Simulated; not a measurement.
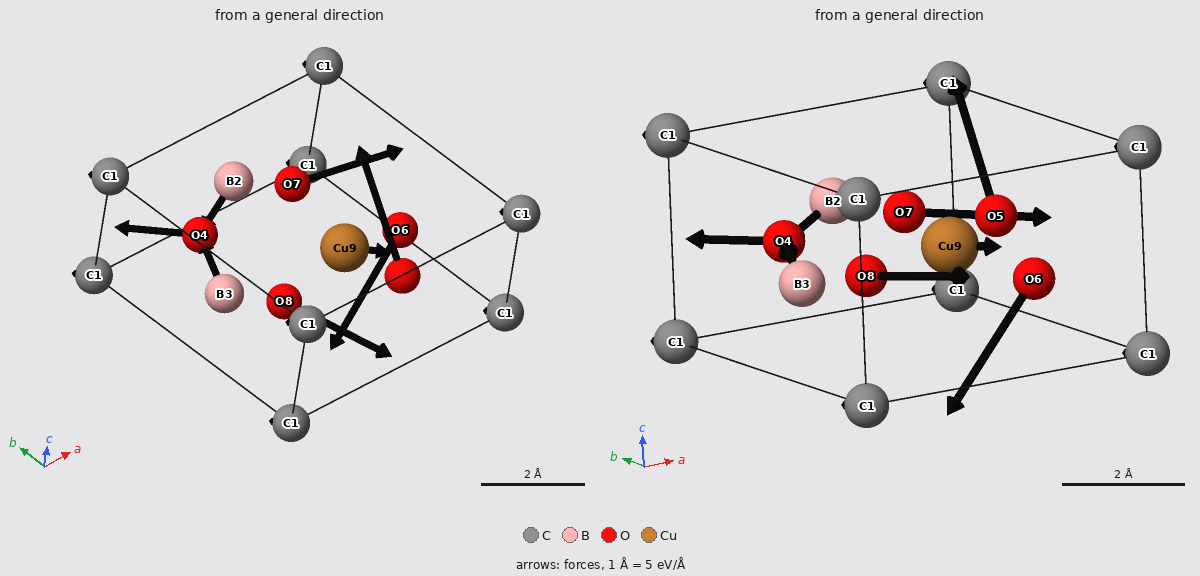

An orthographic spheres-only view of the structure, from two general directions. Thin lines show the simulation cell, with boundary atoms drawn in all their periodic places. The arrows are the computed forces on the atoms.

System: CuB2CO5. All computed values are from DFT, PAW plane waves, PBE. Settings: 420 eV cutoff, a 5×5×7 grid in reciprocal space, Fermi-Dirac smearing of 0.017 eV, no spin polarisation.

**Could this be the end point of a relaxation?**

No. The atoms still feel forces of up to about 12 eV/Å, far above a usual threshold of 0.01 to 0.03 eV/Å.

The picture shows a generated cell, made by putting these elements into a known structure type (the compound may or may not exist in this form); the geometry isn't optimised. The program was used for an electronic-structure calculation on it.

The run behind this (9 atoms in its input) needed 26 s of wall time on one thread (processor not recorded). The program was a development build.
